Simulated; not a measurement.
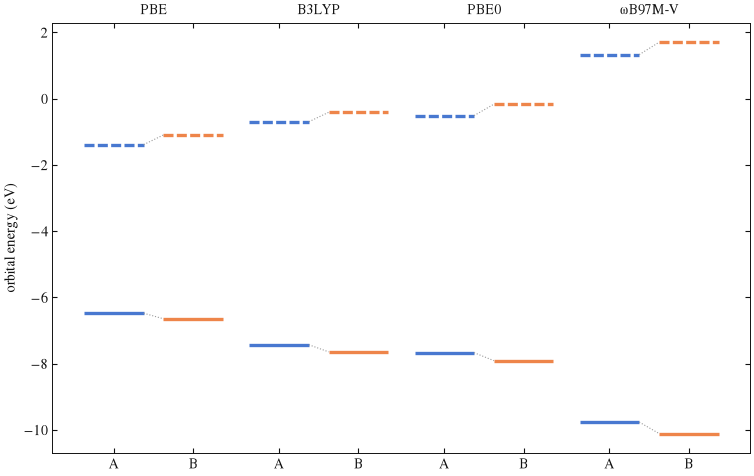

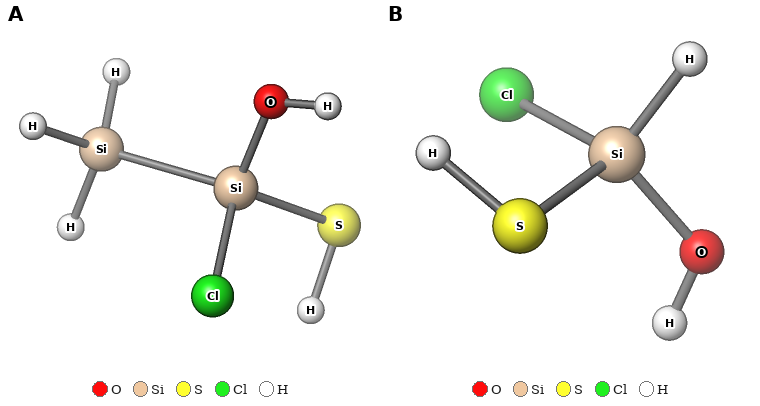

One change: A, Si₂H₅SOCl (SMILES O[Si@@]([SiH3])(S)Cl), becomes B, SiH₃SOCl (SMILES O[Si@H](S)Cl). SiH₃ on Si is replaced by H. HOMO (solid) and LUMO (dashed) computed in def2-TZVPP at PBE0-D4/def2-TZVP geometries, both minima by their frequencies, gas phase. Empty levels above zero depend strongly on the basis.

What does the change do to HOMO and LUMO?

Answer. PBE: the HOMO falls by 0.17 eV, the LUMO rises by 0.29 eV, and the separation goes from 5.09 to 5.55 eV. B3LYP: the HOMO falls by 0.22 eV, the LUMO rises by 0.29 eV, and the separation goes from 6.73 to 7.23 eV. PBE0: the HOMO falls by 0.24 eV, the LUMO rises by 0.35 eV, and the separation goes from 7.16 to 7.74 eV. ωB97M-V: the HOMO falls by 0.35 eV, the LUMO rises by 0.37 eV, and the separation goes from 11.09 to 11.81 eV.

Do the functionals agree on the effect?

Answer. They agree on the direction for both levels; the HOMO shift lies between −0.35 and −0.17 eV and the LUMO shift between 0.29 and 0.37 eV, while the separations themselves differ by up to 6.3 eV between functionals.
